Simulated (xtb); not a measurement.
# Frequency calculation, with input and output: C3H10AlAs (part 1 of 2)

- system: C3H10AlAs, SMILES C[CH2][Al]([CH3])[AsH2]
- method: GFN2-xTB (xtb 6.7.1 later snapshot)

The geometry was optimised with GFN2-xTB.

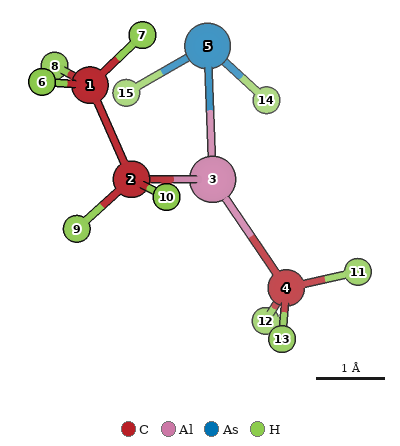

**Figure 1.** The structure as given in the input (ball-and-stick view, seen at a tilt; atoms are numbered from 1 in the order of the input). Sticks mark near contacts.

**Key numbers**

```tsv
quantity	value
outcome	converged
electrons treated	30
total energy	−14.912482 hartree
dispersion energy	−0.008568 hartree
basis functions	42
HOMO	−9.14 eV
LUMO	−5.59 eV
zero-point energy	0.109925 hartree
dipole moment	0.82 D
wavenumbers, lowest and highest	43 and 2988 cm⁻¹
hardware	1 thread of Arm Neoverse V2, 24 GiB of memory available, shared host
peak memory	0.073 GiB
```

**Remarks**

Settings noted for this run: method = gfn2-xtb; task = frequencies; x = {"hess_scc_accuracy": 1}; geo = {"prev": "A"}.

**Input file (coord)**
```
$coord
     -0.135058726127      4.219682847244      1.115883276592  c
      0.886224860666      1.666870722749      2.053395304280  c
      0.182415262810     -0.979086002430     -0.597040071814  al
      1.500763796394     -4.483904353990     -0.153237891446  c
     -2.474501873891      0.315414187461     -4.095811299775  as
      0.089818682703      5.710771245880      2.520327732413  h
      0.849885427289      4.802946815610     -0.602879325539  h
     -2.147881610511      4.069581901165      0.659117575008  h
     -0.007672288066      1.221027638166      3.876754247409  h
      2.906058628972      1.870035178407      2.491792867932  h
      2.592080633365     -5.129208031027     -1.795674455403  h
     -0.005536897545     -5.884739432913      0.112797752379  h
      2.751308956626     -4.646704259626      1.489425439646  h
     -2.398289219285     -2.450181098667     -4.815230035420  h
     -4.589672325185     -0.302469563508     -2.259677808044  h
$end
```

**File xtb.inp**
```
$chrg 0
$spin 0
$hess
   sccacc=1
$end
```

Run as:
```bash
xtb coord --hess --gfn 2 -I xtb.inp --parallel 1 | tee coord.out
```

**Output**
```
* xtb version 6.7.1
   ID    Z sym.   atoms
    1    6 c      1, 2, 4
    2   13 al     3
    3   33 as     5
    4    1 h      6-15

           -------------------------------------------------
          |                Calculation Setup                |
           -------------------------------------------------

          program call               : xtb coord --hess --gfn 2 -I xtb.inp --parallel 1
          coordinate file            : coord
          omp threads                :                     1

           -------------------------------------------------
          |                 G F N 2 - x T B                 |
           -------------------------------------------------

      * Hamiltonian:
        H0-scaling (s, p, d)           1.850000    2.230000    2.230000
        zeta-weighting                 0.500000
      * Dispersion:
        s8                             2.700000
        a1                             0.520000
        a2                             5.000000
        s9                             5.000000
      * Repulsion:
        kExp                           1.500000    1.000000
        rExp                           1.000000
      * Coulomb:
        alpha                          2.000000
        third order                    shell-resolved
        anisotropic                    true
        a3                             3.000000
        a5                             4.000000
        cn-shift                       1.200000
        cn-exp                         4.000000
        max-rad                        5.000000

          ...................................................
          :                      SETUP                      :
          :.................................................:
          :  # basis functions                  42          :
          :  # atomic orbitals                  40          :
          :  # shells                           22          :
          :  # electrons                        30          :
          :  max. iterations                   250          :
          :  Hamiltonian                  GFN2-xTB          :
          :  restarted?                      false          :
          :  GBSA solvation                  false          :
          :  PC potential                    false          :
          :  electronic temp.          300.0000000     K    :
          :  accuracy                    1.0000000          :
          :  -> integral cutoff          0.2500000E+02      :
          :  -> integral neglect         0.1000000E-07      :
          :  -> SCF convergence          0.1000000E-05 Eh   :
          :  -> wf. convergence          0.1000000E-03 e    :
          :  Broyden damping             0.4000000          :
          :  net charge                          0          :
          :  unpaired electrons                  0          :
          ...................................................

 iter      E             dE          RMSdq      gap      omega  full diag
   1    -15.0204269 -0.150204E+02  0.114E+01    3.64       0.0  T
   2    -15.0517352 -0.313083E-01  0.718E+00    3.38       1.0  T
   3    -15.0507297  0.100557E-02  0.518E+00    3.66       1.0  T
   4    -15.0862071 -0.354774E-01  0.138E+00    3.50       1.0  T
   5    -15.0857481  0.459001E-03  0.790E-01    3.61       1.0  T
   6    -15.0870112 -0.126314E-02  0.449E-01    3.54       1.0  T
   7    -15.0871393 -0.128092E-03  0.238E-01    3.56       1.0  T
   8    -15.0871375  0.185576E-05  0.166E-01    3.57       1.0  T
   9    -15.0871703 -0.328705E-04  0.596E-02    3.56       1.0  T
  10    -15.0871727 -0.231864E-05  0.274E-02    3.56       1.0  T
  11    -15.0871731 -0.398814E-06  0.112E-02    3.56       2.3  T
  12    -15.0871734 -0.314315E-06  0.244E-03    3.56      10.6  T
  13    -15.0871734 -0.247987E-08  0.649E-04    3.56      39.8  T
  14    -15.0871734  0.241636E-09  0.421E-04    3.56      61.4  T

   *** convergence criteria satisfied after 14 iterations ***

         #    Occupation            Energy/Eh            Energy/eV
      -------------------------------------------------------------
         1        2.0000           -0.5901770             -16.0595
       ...           ...                  ...                  ...
         9        2.0000           -0.4435303             -12.0691
        10        2.0000           -0.4312071             -11.7337
        11        2.0000           -0.4297070             -11.6929
        12        2.0000           -0.4201938             -11.4341
        13        2.0000           -0.4114348             -11.1957
        14        2.0000           -0.3589043              -9.7663
        15        2.0000           -0.3360698              -9.1449 (HOMO)
        16                         -0.2053182              -5.5870 (LUMO)
        17                         -0.1761841              -4.7942
        18                         -0.1539897              -4.1903
        19                         -0.1052578              -2.8642
        20                         -0.0744265              -2.0252
       ...                                ...                  ...
        40                          1.0786220              29.3508
      -------------------------------------------------------------
                  HL-Gap            0.1307516 Eh            3.5579 eV
             Fermi-level           -0.2706940 Eh           -7.3660 eV

 SCC (total)                   0 d,  0 h,  0 min,  0.007 sec
 SCC setup                      ...        0 min,  0.000 sec (  1.049%)
 Dispersion                     ...        0 min,  0.000 sec (  0.817%)
 classical contributions        ...        0 min,  0.000 sec (  0.141%)
 integral evaluation            ...        0 min,  0.001 sec ( 12.341%)
 iterations                     ...        0 min,  0.004 sec ( 60.355%)
 molecular gradient             ...        0 min,  0.002 sec ( 24.461%)
 printout                       ...        0 min,  0.000 sec (  0.677%)

         :::::::::::::::::::::::::::::::::::::::::::::::::::::
         ::                     SUMMARY                     ::
         :::::::::::::::::::::::::::::::::::::::::::::::::::::
         :: total energy             -14.912482266914 Eh    ::
         :: gradient norm              0.000054402541 Eh/a0 ::
         :: HOMO-LUMO gap              3.557931541570 eV    ::
         ::.................................................::
         :: SCC energy               -15.087133016967 Eh    ::
         :: -> isotropic ES            0.023144475396 Eh    ::
         :: -> anisotropic ES          0.002601632800 Eh    ::
         :: -> anisotropic XC          0.002646623899 Eh    ::
         :: -> dispersion             -0.008568092515 Eh    ::
         :: repulsion energy           0.174650750052 Eh    ::
         :: add. restraining           0.000000000000 Eh    ::
         :: total charge               0.000000000000 e     ::
         :::::::::::::::::::::::::::::::::::::::::::::::::::::

           -------------------------------------------------
          |                Numerical Hessian                |
           -------------------------------------------------
step length          :   0.00500
SCC accuracy         :   1.00000
Hessian scale factor :   1.00000
frozen atoms in %    :   0.00000    0
RMS gradient         :   0.00005
estimated CPU  time      0.01 min

writing file <hessian>, containing the non-mass-weighted Hessian matrix in atomic units (Eₕ/Bohr²).

 projected vibrational frequencies (cm⁻¹)
eigval :       -0.00    -0.00    -0.00     0.00     0.00     0.00
eigval :       43.18    46.62    79.46    85.30   106.63   130.84
eigval :      191.39   210.58   305.50   434.41   470.69   474.78
eigval :      502.64   571.53   592.95   653.70   896.65   957.82
eigval :      995.43  1025.52  1216.29  1223.01  1303.61  1400.30
eigval :     1453.07  1458.79  1473.63  1488.61  1498.31  1787.58
eigval :     1824.34  2858.86  2884.57  2894.95  2905.13  2922.93
eigval :     2931.52  2962.51  2988.00
           -------------------------------------------------
          |                Property Printout                |
           -------------------------------------------------

    * Orbital Energies and Occupations

         #    Occupation            Energy/Eh            Energy/eV
      -------------------------------------------------------------
         1        2.0000           -0.5901765             -16.0595
       ...           ...                  ...                  ...
         3        2.0000           -0.5608613             -15.2618
         4        2.0000           -0.5429910             -14.7755
         5        2.0000           -0.4816328             -13.1059
         6        2.0000           -0.4783236             -13.0158
         7        2.0000           -0.4512070             -12.2780
         8        2.0000           -0.4507996             -12.2669
         9        2.0000           -0.4435291             -12.0690
        10        2.0000           -0.4312071             -11.7337
        11        2.0000           -0.4297049             -11.6929
        12        2.0000           -0.4201934             -11.4340
        13        2.0000           -0.4114350             -11.1957
        14        2.0000           -0.3589037              -9.7663
        15        2.0000           -0.3360691              -9.1449 (HOMO)
        16                         -0.2053158              -5.5869 (LUMO)
        17                         -0.1761823              -4.7942
        18                         -0.1539889              -4.1903
        19                         -0.1052560              -2.8642
        20                         -0.0744251              -2.0252
        21                         -0.0637989              -1.7361
        22                         -0.0499225              -1.3585
        23                         -0.0294036              -0.8001
        24                          0.1053353               2.8663
        25                          0.1471908               4.0053
        26                          0.1552922               4.2257
       ...                                ...                  ...
        40                          1.0786239              29.3509
      -------------------------------------------------------------
                  HL-Gap            0.1307532 Eh            3.5580 eV
             Fermi-level           -0.2706924 Eh           -7.3659 eV

     #   Z          covCN         q      C6AA      α(0)
     1   6          3.787    -0.091    22.257     6.720
     2   6          3.653    -0.173    24.217     7.066
     3  13          2.595     0.249    96.962    20.133
     4   6          3.607    -0.223    25.598     7.310
     5  33          2.825     0.019   213.785    26.799
     6   1          0.924     0.028     2.612     2.527
     7   1          0.924     0.036     2.501     2.473
     8   1          0.924     0.040     2.452     2.449
     9   1          0.923     0.027     2.633     2.538
    10   1          0.923     0.027     2.630     2.536
    11   1          0.924     0.042     2.428     2.437
    12   1          0.924     0.043     2.413     2.429
    13   1          0.924     0.046     2.364     2.405
    14   1          0.970    -0.027     3.563     2.950
    15   1          0.970    -0.042     3.897     3.085

 Mol. C6AA /au·bohr⁶  :       3044.526539
 Mol. C8AA /au·bohr⁸  :     127908.362617
 Mol. α(0) /au        :         93.857365

Wiberg/Mayer (AO) data.
largest (>0.10) Wiberg bond orders for each atom

 ---------------------------------------------------------------------------
     #   Z sym  total        # sym  WBO       # sym  WBO       # sym  WBO
```
